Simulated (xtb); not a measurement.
**One shape, several levels: C3H7Cl (1-chloropropane)**

Wanted: a comparison of 3 runs (GFN-FF, GFN2-xTB, GFN1-xTB) of C3H7Cl (1-chloropropane). 

Program for the calculation: xtb 6.7.1.

2 further runs of the same task are left out: 2 set aside as unsound or not needed.

**1. Starting point**

The species is C3H7Cl (11 atoms), meant as a singlet with charge 0. SMILES: `CCCCl`. The coordinates come from a PBE0-D4/def2-TZVP relaxation. This is one conformer, not always the lowest.

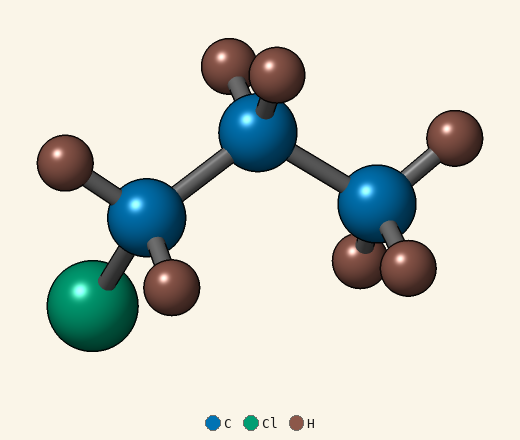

The structure, seen from a chosen angle (carbon blue, chlorine teal, hydrogen brown).

**2. Energy and forces at GFN-FF (run 1)**

File geom.xyz:

```xyz
11

C     -0.81140000     1.00400000     0.04260000
C     -0.13630000    -0.24680000     0.57360000
C      0.97320000    -0.76810000    -0.31050000
Cl     0.36770000    -1.31970000    -1.90180000
H     -1.27580000     0.81600000    -0.92700000
H     -1.58800000     1.34930000     0.72770000
H     -0.09050000     1.81670000    -0.08320000
H     -0.87210000    -1.04180000     0.72660000
H      0.31090000    -0.04250000     1.55400000
H      1.47150000    -1.62720000     0.13670000
H      1.71600000     0.00320000    -0.51810000
```

Started as:

```
$ xtb geom.xyz --gfnff -c 0 --grad > out.txt
```

What it wrote:

```text
* xtb version 6.7.1
[...]
         ::                     SUMMARY                     ::
         :::::::::::::::::::::::::::::::::::::::::::::::::::::
         :: total energy              -1.453153644289 Eh    ::
         :: gradient norm              0.022880957320 Eh/a0 ::
         ::.................................................::
         :: bond energy               -1.516391341003 Eh    ::
         :: angle energy               0.001722570996 Eh    ::
         :: torsion energy             0.000054541166 Eh    ::
         :: repulsion energy           0.077042432651 Eh    ::
         :: electrostat energy        -0.009889845657 Eh    ::
         :: dispersion energy         -0.004860160224 Eh    ::
         :: HB energy                  0.000000000000 Eh    ::
         :: XB energy                  0.000000000000 Eh    ::
         :: bonded atm energy         -0.000831842218 Eh    ::
         :: external energy            0.000000000000 Eh    ::
         :: add. restraining           0.000000000000 Eh    ::
         :: total charge              -0.000000000000 e     ::
[...]
molecular dipole:
                 x           y           z       tot (Debye)
 q only:       -0.061       0.457       0.710       2.153
           -------------------------------------------------
          | TOTAL ENERGY               -1.453153644289 Eh   |
          | GRADIENT NORM               0.022880957320 Eh/α |
           -------------------------------------------------
########################################################################
[WARNING] Runtime exception occurred
-1- gfnff_setup: Could not read topology file.
########################################################################
[...]
```

Standard error:

```text
normal termination of xtb
```

Wall time 0.031 s (1 thread of Intel Xeon Platinum 8259CL at 2.50GHz (Skylake/Cascade Lake), shared host).

**3. Energy and forces at GFN2-xTB (run 2)**

File xtb.inp:

```
$chrg 0
$spin 0
$end
```

File start.xyz:

```xyz
11

C     -0.81140     1.00400     0.04260
C     -0.13630    -0.24680     0.57360
C      0.97320    -0.76810    -0.31050
Cl     0.36770    -1.31970    -1.90180
H     -1.27580     0.81600    -0.92700
H     -1.58800     1.34930     0.72770
H     -0.09050     1.81670    -0.08320
H     -0.87210    -1.04180     0.72660
H      0.31090    -0.04250     1.55400
H      1.47150    -1.62720     0.13670
H      1.71600     0.00320    -0.51810
```

Started as:

```
$ xtb --grad -I xtb.inp --gfn 2 --json -- start.xyz > out.txt
```

What it wrote (excerpt; [...] marks lines left out):

```text
* xtb version 6.7.1
[...]
          :  # basis functions                  29          :
[...]
          :  # electrons                        26          :
[...]
          :  Hamiltonian                  GFN2-xTB          :
[...]
          :  net charge                          0          :
          :  unpaired electrons                  0          :
[...]
   *** convergence criteria satisfied after 11 iterations ***
[...]
         ::                     SUMMARY                     ::
         :::::::::::::::::::::::::::::::::::::::::::::::::::::
         :: total energy             -14.542317892171 Eh    ::
         :: gradient norm              0.014551918737 Eh/a0 ::
         :: HOMO-LUMO gap              6.896453828791 eV    ::
         ::.................................................::
         :: SCC energy               -14.691504804983 Eh    ::
         :: -> isotropic ES            0.007047425118 Eh    ::
         :: -> anisotropic ES          0.001907838979 Eh    ::
         :: -> anisotropic XC          0.007360460508 Eh    ::
         :: -> dispersion             -0.005397947782 Eh    ::
         :: repulsion energy           0.149186912812 Eh    ::
         :: add. restraining           0.000000000000 Eh    ::
         :: total charge               0.000000000000 e     ::
         :::::::::::::::::::::::::::::::::::::::::::::::::::::
[...]
        13        2.0000           -0.4078404             -11.0979 (HOMO)
        14                         -0.1544004              -4.2014 (LUMO)
[...]
molecular dipole:
                 x           y           z       tot (Debye)
 q only:        0.126       0.358       0.806
   full:        0.204       0.318       0.802       2.252
molecular quadrupole (traceless):
[...]
          | TOTAL ENERGY              -14.542317892171 Eh   |
          | GRADIENT NORM               0.014551918737 Eh/α |
          | HOMO-LUMO GAP               6.896453828791 eV   |
           -------------------------------------------------
[...]
```

Standard error:

```text
normal termination of xtb
```

It took 0.068 s on 1 thread of Intel Xeon Platinum 8259CL at 2.50GHz (Skylake/Cascade Lake), shared host.

**4. Energy and forces at GFN1-xTB (run 3)**

xtb.inp is that of step 3.

File mol.xyz:

```xyz
11

C     -0.81140     1.00400     0.04260
C     -0.13630    -0.24680     0.57360
C      0.97320    -0.76810    -0.31050
Cl     0.36770    -1.31970    -1.90180
H     -1.27580     0.81600    -0.92700
H     -1.58800     1.34930     0.72770
H     -0.09050     1.81670    -0.08320
H     -0.87210    -1.04180     0.72660
H      0.31090    -0.04250     1.55400
H      1.47150    -1.62720     0.13670
H      1.71600     0.00320    -0.51810
```

Started as:

```
$ xtb mol.xyz -I xtb.inp --gfn 1 --json --grad | tee run.log
```

What it wrote:

```text
* xtb version 6.7.1
[...]
          :  # basis functions                  36          :
[...]
          :  # electrons                        26          :
[...]
          :  Hamiltonian                  GFN1-xTB          :
[...]
          :  net charge                          0          :
          :  unpaired electrons                  0          :
[...]
   *** convergence criteria satisfied after 9 iterations ***
[...]
         ::                     SUMMARY                     ::
         :::::::::::::::::::::::::::::::::::::::::::::::::::::
         :: total energy             -14.376038163005 Eh    ::
         :: gradient norm              0.017488385104 Eh/a0 ::
         :: HOMO-LUMO gap              6.781704105564 eV    ::
         ::.................................................::
         :: SCC energy               -14.519401138293 Eh    ::
         :: -> electrostatic           0.003294504720 Eh    ::
         :: repulsion energy           0.146770018259 Eh    ::
         :: dispersion energy         -0.003407042971 Eh    ::
         :: halogen bond corr.         0.000000000000 Eh    ::
         :: add. restraining           0.000000000000 Eh    ::
         :: total charge              -0.000000000000 e     ::
         :::::::::::::::::::::::::::::::::::::::::::::::::::::
[...]
        13        2.0000           -0.4497508             -12.2383 (HOMO)
        14                         -0.2005277              -5.4566 (LUMO)
[...]
     #   Z sym  total        # sym  WBO       # sym  WBO       # sym  WBO
 ---------------------------------------------------------------------------
     1   6 C    3.996 --     2 C    1.019     7 H    0.987     6 H    0.987
                             5 H    0.986
     2   6 C    3.996 --     3 C    1.021     1 C    1.019     8 H    0.978
                             9 H    0.970
     3   6 C    3.946 --     2 C    1.021    11 H    0.988    10 H    0.988
                             4 Cl   0.932
     4  17 Cl   1.002 --     3 C    0.932
     5   1 H    1.011 --     1 C    0.986
     6   1 H    1.005 --     1 C    0.987
     7   1 H    1.003 --     1 C    0.987
     8   1 H    1.009 --     2 C    0.978
     9   1 H    1.007 --     2 C    0.970
    10   1 H    1.017 --     3 C    0.988
[...]
          | TOTAL ENERGY              -14.376038163005 Eh   |
          | GRADIENT NORM               0.017488385104 Eh/α |
          | HOMO-LUMO GAP               6.781704105564 eV   |
           -------------------------------------------------
[...]
```

Standard error:

```text
normal termination of xtb
```

Wall time 0.047 s (1 thread of Intel Xeon Platinum 8259CL at 2.50GHz (Skylake/Cascade Lake), shared host).

**5. Overview of the runs**

| run | level | energy (Eh) | dipole moment (D) | dispersion energy (kJ/mol) | largest force (eV/Å) | wall time |
| --- | --- | --- | --- | --- | --- | --- |
| 1 | GFN-FF | -1.453154 | 2.15 | -12.76 | 0.936 | 0.031 s |
| 2 | GFN2-xTB | -14.542318 | 2.25 | -14.17 | 0.444 | 0.068 s |
| 3 | GFN1-xTB | -14.376038 | 2.15 | -8.95 | 0.548 | 0.047 s |

**6. What came out**

| quantity | value |
| --- | --- |
| run 3: total energy | -14.37604 Eh |
| run 3: dipole moment | 2.15 D |
| run 3: HOMO energy | -12.24 eV |
| run 3: LUMO energy | -5.46 eV |
| run 3: HOMO–LUMO gap | 6.78 eV |
| run 3: dispersion energy | -8.95 kJ/mol |
| run 3: largest force on an atom | 0.548 eV/Å |

**Reading.** The dipole moment (its size) runs from 2.15 D (GFN1-xTB) to 2.25 D (GFN2-xTB). Force-field and semi-empirical energies have zeros of their own, so their totals don't compare. All runs together took 0.15 s, the longest 0.068 s.
